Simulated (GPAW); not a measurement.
# Ca₃GeO: crystal density minus free atoms

Ca₃GeO in the cubic space group Pm3̄m; a = 4.746 Å. Plotted is the PBE density from GPAW (a 550 eV cutoff and 5 × 5 × 5 k-points) minus the superposed densities of free spherical atoms, in a plane that holds the shortest Ca–O distance. The cell and the atoms were relaxed with PBE first. Green marks more electrons than in the free atoms, pink fewer; grey discs hide the 0.65 Å about each nucleus in or near the plane.

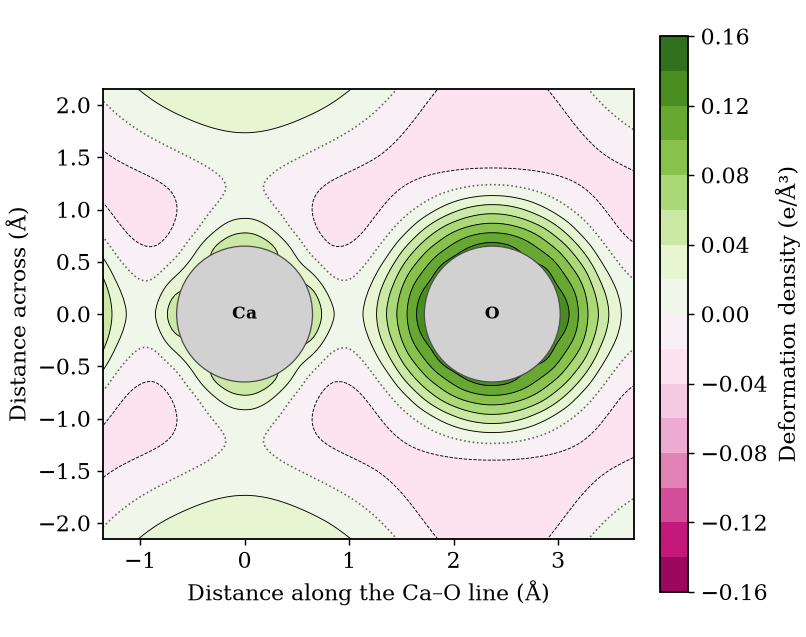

Ca and O are 2.37 Å apart. Halfway between them the deformation density is 0.024 e/Å³. With so little density gathered halfway the bonding is mostly ionic. Counted over the region closer to an atom than to any other, the charges are O −0.41 e, Ge −0.37 e and Ca +0.26 e (positive where electrons were lost). Whether Ca₃GeO takes this structure at room conditions isn't tested here.

Unless a measurement is named, the values are calculated.

Measured cost: 9.6 s on 4 MPI ranks of Arm Neoverse V1, shared host (GPAW, SCF and density, PBE, Ca3GeO, 5 atoms, k-mesh 5×5×5, cutoff 550 eV).
